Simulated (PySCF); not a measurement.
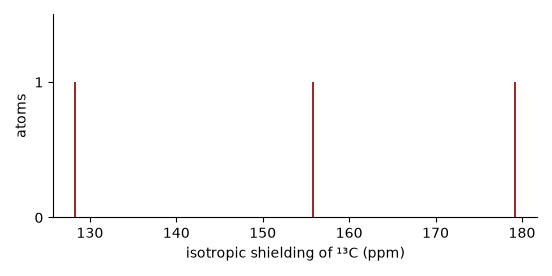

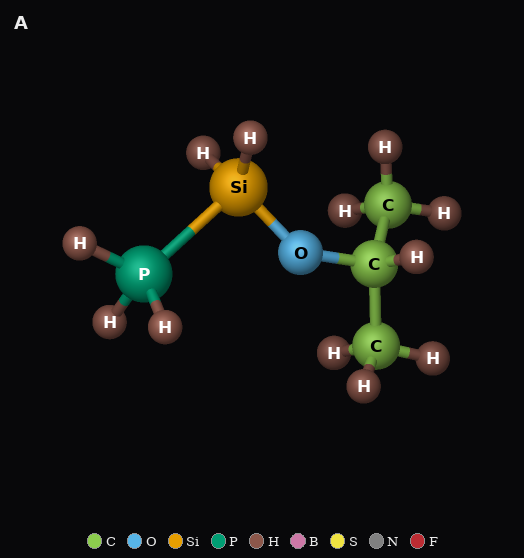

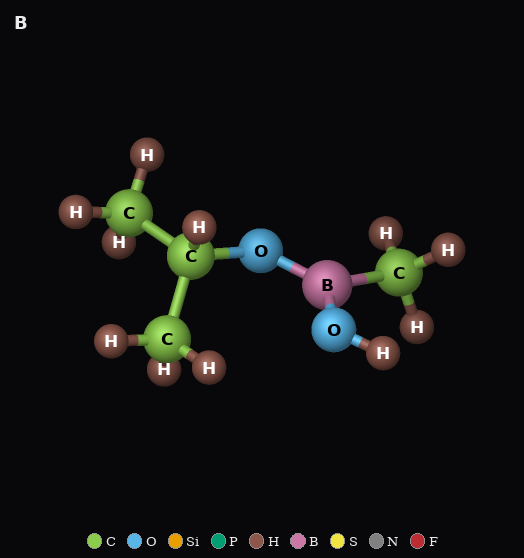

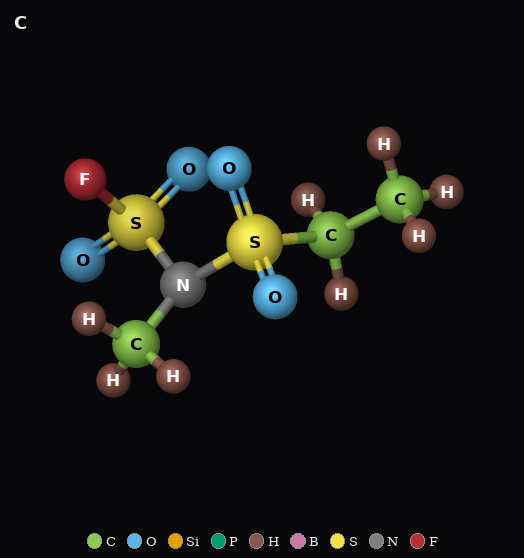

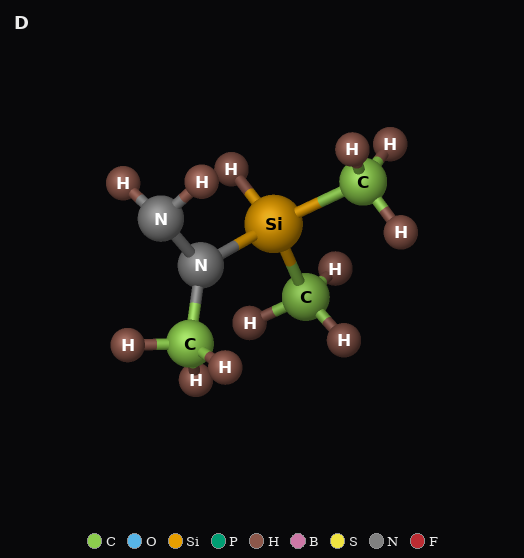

The sticks are computed shieldings of one of the molecules, for one fixed geometry (GFN2-xTB) with near-equal lines merged to their mean. Low shielding means a high chemical shift. Method: GIAO PBE0/pcSseg-1 NMR shielding, non-relativistic, gas phase (PySCF 2.14.0).

Question: Match the spectrum to a structure.

Answer: C, `CCS(=O)(=O)N(C)S(=O)(=O)F`. Its 3 C atoms give lines at 128.3, 155.8, 179.2 ppm.

Run times: 4 timed runs behind this (PBE0/pcSseg-1 NMR shielding; inputs of 18 to 19 atoms) took 19 to 56 s of wall time each, on one thread of Arm Neoverse N1 or Arm Neoverse V1. The hosts were shared, so the times are rough.
